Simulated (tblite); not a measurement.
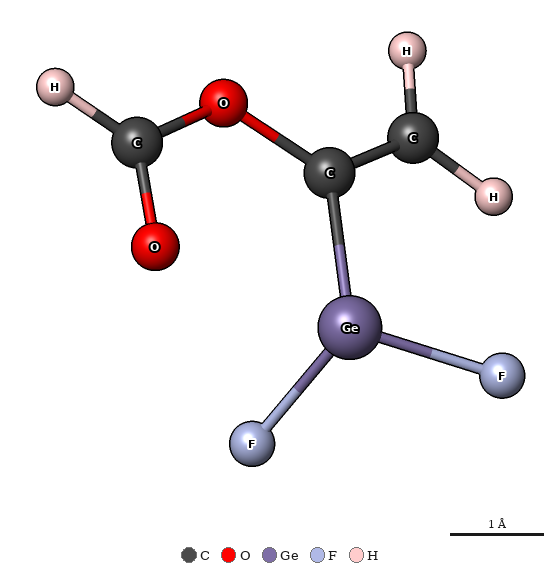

Starting structure of C$_{3}$H$_{3}$F$_{2}$GeO$_{2}$ (multiplicity 2). A ball-and-stick model, seen at a tilt.

Theory: GFN2-xTB geometry optimisation, gas phase in tblite.

```xyz
11

C    -0.8035    1.5549   -0.5325
C    -0.0804    0.5161   -0.2009
O     1.2543    0.6054    0.2310
C     1.9928   -0.5108    0.5714
O     1.4101   -1.6343    0.5069
Ge   -0.8683   -1.2165   -0.2813
F    -2.3766   -1.0347   -1.1656
F    -1.2816   -1.8660    1.2945
H    -0.4220    2.5787   -0.5052
H    -1.8490    1.4317   -0.8500
H     3.0296   -0.4218    0.9057
```

Where does the relaxation end?

Answer. The atom that moves furthest after the best rigid fit is O5 (0.56 Å). Largest moves by element: O 0.56 Å, F 0.53 Å, H 0.44 Å, Ge 0.35 Å, C 0.13 Å. Near-neighbour distances that change, for instance: C2–Ge6 1.905 → 2.202 Å, O5–Ge6 2.447 → 2.605 Å, Ge6–F7 1.758 → 1.850 Å, Ge6–F8 1.754 → 1.827 Å. Among the angles between lasting bonds that change: C2–Ge6–F8 113.4° → 92.2°, C2–Ge6–F7 106.4° → 94.2°, O3–C4–H11 121.1° → 109.5°. Among other motions, groups turn about C2–Ge6 by about 25°. The energy falls by 103.6 kJ/mol in 99 geometry steps. Cost: 0.43 s on 1 thread of Arm Neoverse V2 (shared host).

Step by step:

```csv
step,"E − E(0), kJ/mol"
0,0.00
1,-38.23
2,-65.64
3,-83.14
4,-89.85
5,-92.04
6,-93.77
7,-95.84
8,-96.51
9,-97.09
10,-97.80
15,-101.04
19,-101.49
24,-101.87
29,-102.11
33,-102.31
38,-102.46
43,-102.55
47,-102.59
52,-102.67
57,-102.80
62,-102.89
66,-103.08
71,-103.23
76,-103.31
80,-103.38
85,-103.46
90,-103.61
94,-103.62
99,-103.63
```

Final geometry:

```xyz
11

C    -0.7285    1.5626   -0.6251
C    -0.0556    0.5159   -0.2125
O     1.1078    0.5436    0.4821
C     1.8639   -0.5399    0.5633
O     1.6688   -1.5833    0.0082
Ge   -0.8891   -1.5044   -0.4785
F    -2.6237   -0.9051   -0.7128
F    -1.0217   -1.7627    1.3250
H    -0.3748    2.5723   -0.4563
H    -1.6688    1.4398   -1.1320
H     2.7271   -0.3361    1.2127
```

The end point in the same view:

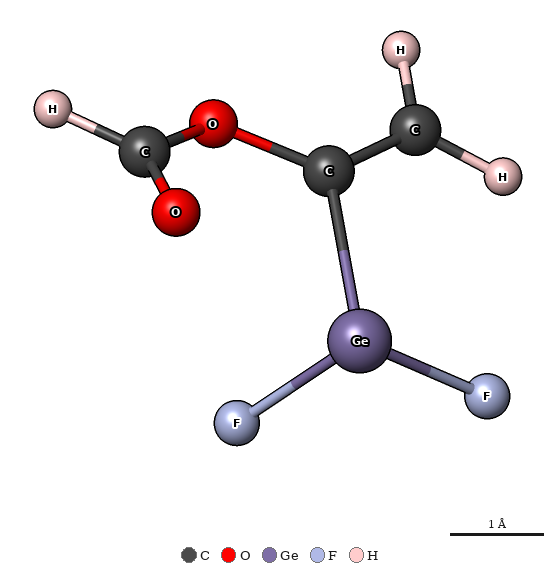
